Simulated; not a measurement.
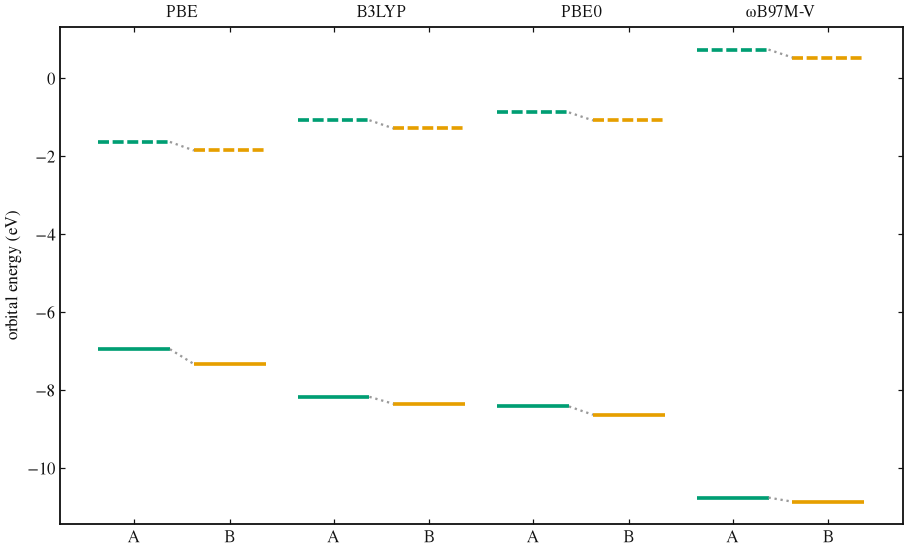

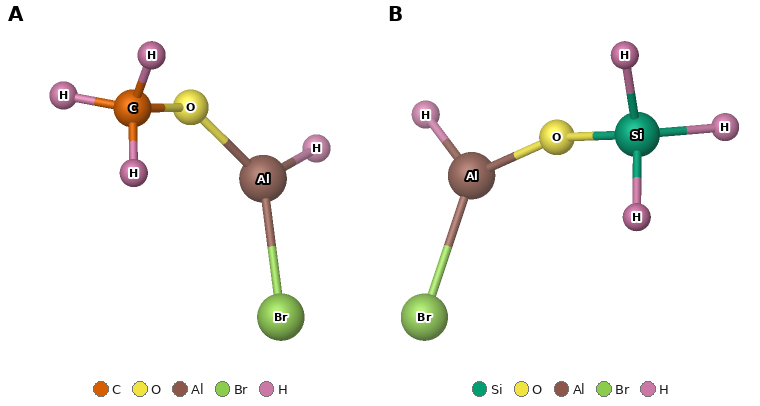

One change: A, CH₄AlBrO (SMILES C[O][AlH][Br]), becomes B, AlSiH₄OBr (SMILES [SiH3][O][AlH][Br]). CH₃ on O is replaced by SiH₃. HOMO (solid) and LUMO (dashed) computed in def2-TZVPP at PBE0-D4/def2-TZVP geometries, both minima by their frequencies, gas phase. Empty levels above zero depend strongly on the basis.

> What does the change do to HOMO and LUMO?

PBE: the HOMO falls by 0.38 eV, the LUMO falls by 0.22 eV, and the separation goes from 5.32 to 5.48 eV. B3LYP: the HOMO falls by 0.18 eV, the LUMO falls by 0.21 eV, and the separation goes from 7.10 to 7.07 eV. PBE0: the HOMO falls by 0.21 eV, the LUMO falls by 0.20 eV, and the separation goes from 7.54 to 7.55 eV. ωB97M-V: the HOMO falls by 0.11 eV, the LUMO falls by 0.20 eV, and the separation goes from 11.49 to 11.40 eV.

> Do the functionals agree on the effect?

They agree on the direction for both levels; the HOMO shift lies between −0.38 and −0.11 eV and the LUMO shift between −0.22 and −0.20 eV, while the separations themselves differ by up to 6.2 eV between functionals.

Known limits of this run: one conformer of each flexible molecule.
